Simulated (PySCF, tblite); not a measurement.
# C6H8Cl3GaO3Ti, an adsorbate on a surface model (gallia monomer): infrared bands, NMR shifts, interaction energy and electronic excitations

Aim: the infrared bands, NMR shifts, interaction energy and electronic excitations of `[OH][Ga]([OH])[O][Ti]([Cl])([Cl])[Cl]` with `c1ccccc1`.

Computed with tblite 0.8.0 and PySCF 2.14.0; each step states its level. No surroundings beyond the atoms listed, unless a continuum is named. Atoms count from 0, parts from 1.

1 further run of the same task is left out (it didn't finish).

### 1 The system as given

22 atoms, charge 0, multiplicity 1; geometry: rigid parts in contact. Parts: 1 = atoms 0–9, `[OH][Ga]([OH])[O][Ti]([Cl])([Cl])[Cl]`, charge 0; 2 = atoms 10–21, `c1ccccc1`, charge 0.

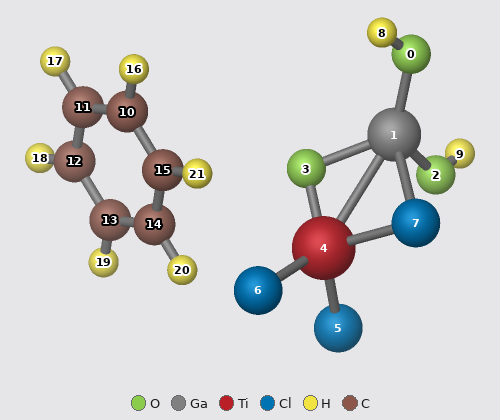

The starting geometry (oxygen green, gallium grey, titanium red, chlorine blue, hydrogen yellow, carbon brown), atoms numbered.

### 2 Docking the parts with GFN2-xTB

The job: settings as JSON, then the geometry in Å.

```
{"job": {"kind": "dock", "xc": "GFN2-xTB", "basis": "xTB"}, "charge": 0, "multiplicity": 1, "parts": [{"atoms": "0-9", "charge": 0, "multiplicity": 1}, {"atoms": "10-21", "charge": 0, "multiplicity": 1}]}
O      2.477997     0.716266     0.745596
Ga     0.809112     0.284395     0.550348
O     -0.445955     0.500747     1.760219
O      0.273301    -1.283335    -0.339253
Ti    -1.114542    -0.673768    -1.043727
Cl    -3.081130    -0.887970    -0.310621
Cl    -1.332797    -1.135910    -3.108018
Cl    -0.404384     1.453564    -1.062496
H      3.135594     0.442288     0.103124
H     -0.317196     0.583723     2.704827
C      1.518603    -4.711328    -1.259930
C      1.322775    -5.975321    -0.729799
C      0.040956    -6.417892    -0.449947
C     -1.044906    -5.596060    -0.700013
C     -0.849207    -4.332256    -1.230569
C      0.432553    -3.890156    -1.511055
H      2.518706    -4.365412    -1.478353
H      2.170582    -6.616389    -0.535542
H     -0.111863    -7.404564    -0.036824
H     -2.045179    -5.941435    -0.481984
H     -1.696562    -3.690952    -1.425902
H      0.584647    -2.904659    -1.926981
```

Level: GFN2-xTB search for minima from random contacts, gas phase.

Command:

```console
OMP_NUM_THREADS=1 python cluster_run.py task.json out
```

The driver reads the jobs from task.json and runs them one after another.

Log:

```text
step      E/eV     max force
  0   -1250.66522    0.608
  1   -1250.67759    0.484
  2   -1250.69769    0.318
  3   -1250.70789    0.283
  4   -1250.72007    0.294
  5   -1250.72851    0.306
  6   -1250.73748    0.273
  7   -1250.74565    0.204
  8   -1250.75340    0.271
  9   -1250.75948    0.291
 10   -1250.76588    0.265
 11   -1250.77379    0.219
 12   -1250.78214    0.252
 13   -1250.79007    0.240
 14   -1250.79833    0.244
 15   -1250.80768    0.256
 16   -1250.81884    0.296
 17   -1250.83091    0.329
 18   -1250.84161    0.295
 19   -1250.85127    0.208
 20   -1250.86026    0.191
 21   -1250.86699    0.219
 22   -1250.87185    0.223
 23   -1250.87581    0.177
 24   -1250.88023    0.166
 25   -1250.88584    0.179
 26   -1250.89158    0.251
 27   -1250.89636    0.240
 28   -1250.89993    0.158
 29   -1250.90269    0.120
 30   -1250.90531    0.141
 31   -1250.90842    0.155
 32   -1250.91242    0.177
 33   -1250.91687    0.180
 34   -1250.92089    0.155
 35   -1250.92441    0.138
 36   -1250.92845    0.176
 37   -1250.93452    0.242
 38   -1250.94291    0.281
 39   -1250.95086    0.237
 40   -1250.95648    0.183
 41   -1250.96003    0.263
 42   -1250.96511    0.249
 43   -1250.97109    0.242
 44   -1250.98767    0.222
 45   -1250.99279    0.206
 46   -1251.00275    0.259
 47   -1251.01186    0.278
 48   -1251.02121    0.242
 49   -1251.03232    0.231
 50   -1251.04203    0.300
 51   -1251.04893    0.249
 52   -1251.05369    0.134
 53   -1251.05734    0.206
 54   -1251.06304    0.150
 55   -1251.07023    0.241
 56   -1251.08207    0.310
 57   -1251.09368    0.278
 58   -1251.10383    0.336
 59   -1251.10860    0.309
 60   -1251.12156    0.183
 61   -1251.13215    0.196
 62   -1251.14036    0.193
 63   -1251.14694    0.202
 64   -1251.15554    0.260
 65   -1251.17240    0.291
 66   -1251.18550    0.219
 67   -1251.20106    0.290
 68   -1251.21258    0.355
 69   -1251.23107    0.339
 70   -1251.24948    0.290
 71   -1251.27612    0.561
 72   -1251.29084    0.531
 73   -1251.31020    0.472
 74   -1251.32775    0.411
 75   -1251.33998    0.398
 76   -1251.35401    0.329
 77   -1251.36375    0.243
 78   -1251.37154    0.222
 79   -1251.37793    0.175
 80   -1251.37866    0.637
 81   -1251.38762    0.162
 82   -1251.39216    0.261
 83   -1251.39769    0.137
 84   -1251.40330    0.147
 85   -1251.40630    0.129
 86   -1251.41288    0.145
 87   -1251.41749    0.184
 88   -1251.42149    0.219
 89   -1251.42541    0.136
 90   -1251.42984    0.125
 91   -1251.43453    0.138
 92   -1251.43902    0.167
 93   -1251.44208    0.124
 94   -1251.44421    0.103
 95   -1251.44601    0.088
 96   -1251.44767    0.093
 97   -1251.44908    0.089
 98   -1251.45052    0.093
 99   -1251.45211    0.099
100   -1251.45385    0.104
101   -1251.45573    0.113
102   -1251.45783    0.130
103   -1251.46018    0.145
104   -1251.46252    0.110
105   -1251.46482    0.117
106   -1251.46721    0.096
107   -1251.46925    0.081
108   -1251.47061    0.079
109   -1251.47164    0.065
110   -1251.47261    0.074
111   -1251.47353    0.075
112   -1251.47431    0.063
113   -1251.47509    0.059
114   -1251.47597    0.060
115   -1251.47708    0.060
116   -1251.47821    0.075
117   -1251.47937    0.070
118   -1251.48063    0.086
119   -1251.48218    0.090
120   -1251.48363    0.124
121   -1251.48508    0.073
122   -1251.48613    0.058
123   -1251.48734    0.084
124   -1251.48858    0.086
125   -1251.48996    0.075
126   -1251.49113    0.064
127   -1251.49238    0.077
128   -1251.49376    0.093
129   -1251.49532    0.126
130   -1251.49665    0.109
131   -1251.49760    0.058
132   -1251.49824    0.054
133   -1251.49888    0.060
134   -1251.49953    0.075
135   -1251.50027    0.069
136   -1251.50107    0.064
137   -1251.50191    0.058
138   -1251.50274    0.071
139   -1251.50360    0.071
140   -1251.50441    0.076
141   -1251.50501    0.040
142   -1251.50540    0.045
143   -1251.50576    0.045
144   -1251.50623    0.053
145   -1251.50688    0.065
146   -1251.50743    0.063
147   -1251.50794    0.052
148   -1251.50840    0.041
149   -1251.50886    0.043
150   -1251.50931    0.050
151   -1251.50977    0.054
152   -1251.51033    0.057
153   -1251.51105    0.066
154   -1251.51193    0.069
155   -1251.51285    0.060
156   -1251.51372    0.080
157   -1251.51454    0.080
158   -1251.51533    0.066
159   -1251.51610    0.076
160   -1251.51690    0.074
161   -1251.51768    0.059
162   -1251.51839    0.050
163   -1251.51884    0.046
164   -1251.51926    0.051
165   -1251.51964    0.038
166   -1251.52005    0.044
167   -1251.52046    0.043
168   -1251.52090    0.047
169   -1251.52135    0.046
170   -1251.52174    0.039
171   -1251.52204    0.040
172   -1251.52228    0.033
173   -1251.52252    0.036
174   -1251.52281    0.039
175   -1251.52316    0.041
176   -1251.52342    0.033
177   -1251.52370    0.035
178   -1251.52405    0.041
179   -1251.52446    0.043
180   -1251.52486    0.047
181   -1251.52518    0.046
182   -1251.52544    0.032
183   -1251.52563    0.034
184   -1251.52575    0.030
185   -1251.52584    0.020
186   -1251.52593    0.026
187   -1251.52600    0.020
188   -1251.52606    0.023
189   -1251.52612    0.022
190   -1251.52619    0.018
191   -1251.52627    0.021
192   -1251.52635    0.021
193   -1251.52645    0.027
194   -1251.52658    0.032
195   -1251.52675    0.032
196   -1251.52691    0.029
197   -1251.52703    0.024
198   -1251.52711    0.025
199   -1251.52720    0.026
200   -1251.52731    0.033
201   -1251.52731    0.033
202   -1251.52876    0.047
203   -1251.52884    0.024
204   -1251.52886    0.002

distinct minima (kcal/mol above the one taken): 0.00 2.66
binding energy -36.825 kcal/mol
```

Wall time 43 s (1 thread of Intel Xeon Platinum 8488C, shared host).

The steps of the relaxation:

| step | energy from step 0 (eV) | largest force (eV/Å) |
| --- | --- | --- |
| 0 | 0.0000 | 0.6076 |
| 8 | -0.0882 | 0.2716 |
| 16 | -0.1536 | 0.2956 |
| 24 | -0.2150 | 0.1668 |
| 32 | -0.2472 | 0.1762 |
| 40 | -0.2913 | 0.1831 |
| 48 | -0.3560 | 0.2423 |
| 56 | -0.4168 | 0.3102 |
| 64 | -0.4903 | 0.2598 |
| 72 | -0.6256 | 0.5308 |
| 80 | -0.7134 | 0.6375 |
| 88 | -0.7563 | 0.2189 |
| 96 | -0.7824 | 0.0932 |
| 104 | -0.7973 | 0.1096 |
| 112 | -0.8091 | 0.0630 |
| 120 | -0.8184 | 0.1234 |
| 128 | -0.8285 | 0.0928 |
| 136 | -0.8358 | 0.0642 |
| 144 | -0.8410 | 0.0526 |
| 152 | -0.8451 | 0.0566 |
| 160 | -0.8517 | 0.0738 |
| 168 | -0.8557 | 0.0469 |
| 176 | -0.8582 | 0.0320 |
| 184 | -0.8605 | 0.0299 |
| 192 | -0.8611 | 0.0216 |
| 200 | -0.8621 | 0.0323 |
| 204 | -0.8636 | 0.0022 |

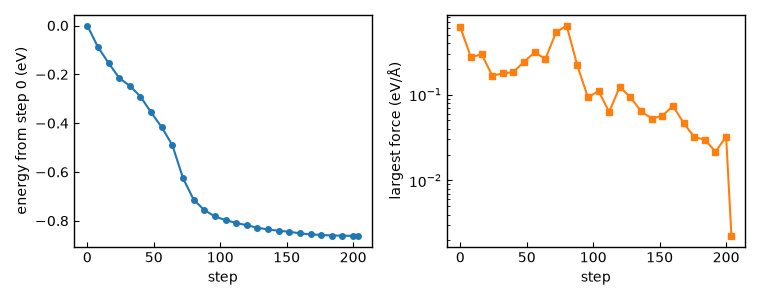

Energy and force, step by step.

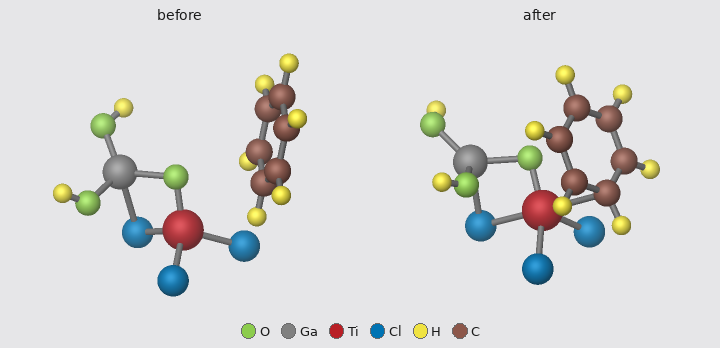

Before and after, at one scale.

Distances of close pairs at the start and the end, largest changes first:

| bond | before (Å) | after (Å) | change (Å) |
| --- | --- | --- | --- |
| Ti4–C13 | 4.935 | 2.762 | -2.173 |
| Ti4–C14 | 3.673 | 2.550 | -1.123 |
| Ti4–Cl7 | 2.243 | 2.362 | +0.120 |
| Ga1–Cl7 | 2.333 | 2.271 | -0.062 |
| Ti4–Cl5 | 2.110 | 2.157 | +0.048 |
| Ga1–O3 | 1.880 | 1.837 | -0.044 |
| Ti4–Cl6 | 2.127 | 2.157 | +0.030 |
| Ga1–O2 | 1.757 | 1.786 | +0.029 |

The start already departs from the parts as drawn, at Ga1–Cl7.

Bonds that formed: Ti4–C14.

Contacts between the parts in the structure taken on (a selection, picked against the atoms' radii; other short pairs can be missing):

| atoms | distance (Å) | kind (by distance and angle) | angle (°) |
| --- | --- | --- | --- |
| Ti4···C14 | 2.55 | bonding distance | – |
| Ti4···C13 | 2.76 | inside the van der Waals sum | – |
| Ti4···C15 | 3.01 | inside the van der Waals sum | – |

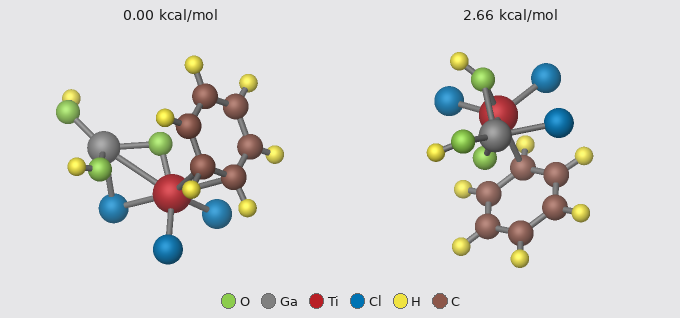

The minima found from 4 starts, with xTB energies counted from the lowest.

### 3 Infrared spectrum: GFN2-xTB

The job: settings as JSON, then the geometry in Å.

```
{"job": {"kind": "ir", "xc": "GFN2-xTB", "basis": "xTB"}, "charge": 0, "multiplicity": 1, "parts": [{"atoms": "0-9", "charge": 0, "multiplicity": 1}, {"atoms": "10-21", "charge": 0, "multiplicity": 1}]}
O      2.163667     0.142793     1.433174
Ga     0.805999    -0.618113     0.655669
O     -0.486182    -1.416997     1.594916
O      0.830336    -1.817147    -0.735480
Ti    -0.772062    -1.698651    -1.223483
Cl    -2.884578    -1.795246    -0.796194
Cl    -0.871485    -1.411924    -3.358712
Cl    -0.567663     0.593034    -0.687072
H      2.896562     0.501214     0.932875
H     -0.600863    -1.365405     2.543642
C      1.392172    -4.492522    -1.708810
C      1.387815    -4.589580    -0.324819
C      0.196569    -4.491503     0.378952
C     -1.000160    -4.291918    -0.299938
C     -1.002215    -4.192868    -1.699501
C      0.204633    -4.296953    -2.399362
H      2.322056    -4.576661    -2.251848
H      2.315029    -4.744400     0.207126
H      0.196476    -4.582051     1.456420
H     -1.940441    -4.283858     0.245185
H     -1.947554    -4.159671    -2.246652
H      0.202928    -4.258073    -3.482968
```

Method: GFN2-xTB harmonic vibrations, gas phase.

Log:

```text
mode    cm-1     km/mol
  1      39.8      0.01
  2      47.8      5.03
  3      57.5      0.51
  4      70.0      2.31
  5      80.9      6.41
  6      90.6      0.83
  7      98.5      0.39
  8     120.4      7.19
  9     126.1      8.79
 10     133.3      2.32
 11     140.0      5.19
 12     151.6     23.89
 13     166.8     10.34
 14     175.1      2.77
 15     211.6      8.35
 16     214.0     31.52
 17     240.3     85.96
 18     270.4    103.22
 19     279.1     19.54
 20     326.3    180.75
 21     361.8     16.79
 22     367.4      4.03
 23     372.7      4.40
 24     394.4     73.64
 25     470.8     66.66
 26     482.2     54.09
 27     555.3    233.31
 28     576.0      0.07
 29     578.3      0.05
 30     614.9     64.18
 31     647.6    176.03
 32     650.1      2.85
 33     701.0     91.73
 34     706.4    199.06
 35     866.2      0.83
 36     875.7     16.14
 37     921.7      0.73
 38     922.3      0.46
 39     932.5      0.03
 40     955.6      0.08
 41    1042.7      9.50
 42    1072.5      1.88
 43    1074.8      1.78
 44    1161.6      1.63
 45    1182.3      0.41
 46    1184.3      2.05
 47    1284.6      0.30
 48    1296.1      0.17
 49    1430.7      0.37
 50    1434.4      1.63
 51    1564.5      1.03
 52    1569.2      2.33
 53    2939.1     14.49
 54    3012.0      9.80
 55    3043.2      6.86
 56    3073.9      3.38
 57    3085.4      7.73
 58    3094.7     10.80
 59    3611.9     57.87
 60    3624.6     35.52
```

Run time: 5 s. Hardware: 1 thread of Intel Xeon Platinum 8488C, shared host; peak memory 0.19 GiB.

The strongest bands and the atoms that carry them:

| cm⁻¹ | km/mol | atoms |
| --- | --- | --- |
| 270 | 103.2 | O3 59 %, Ti4 13 % |
| 326 | 180.8 | H9 42 %, Cl7 36 % |
| 555 | 233.3 | O0 54 %, Ga1 21 %, H8 12 % |
| 648 | 176.0 | H9 79 %, O2 11 % |
| 701 | 91.7 | H18 16 %, H16 15 %, H17 15 %, H20 15 % |
| 706 | 199.1 | O3 65 %, Ti4 31 % |

Strongest bands of the parts alone (cm⁻¹, km/mol): part 1: 570 (207), 654 (206), 732 (191); part 2: 693 (33), 3084 (128), 3084 (128). Tight-binding stretches of bonds to Ge, As and heavier atoms can be hundreds of cm⁻¹ off.

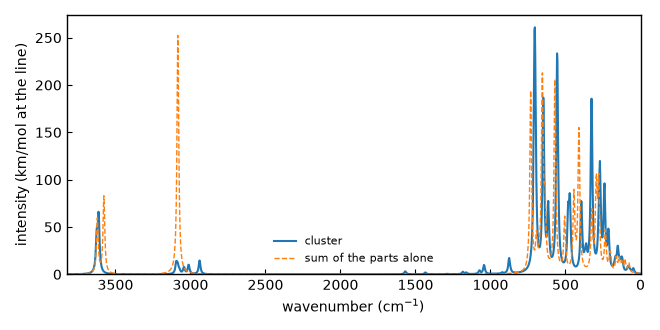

Infrared spectrum, unscaled, lines 14 cm⁻¹ wide, with the parts alone dashed.

On forming the cluster at 298.15 K and 1 atm (harmonic, kcal/mol): zero-point energy +0.02, all enthalpy terms beyond the electronic energy +0.44, −TΔS +11.47.

[end of part 1 of 4]
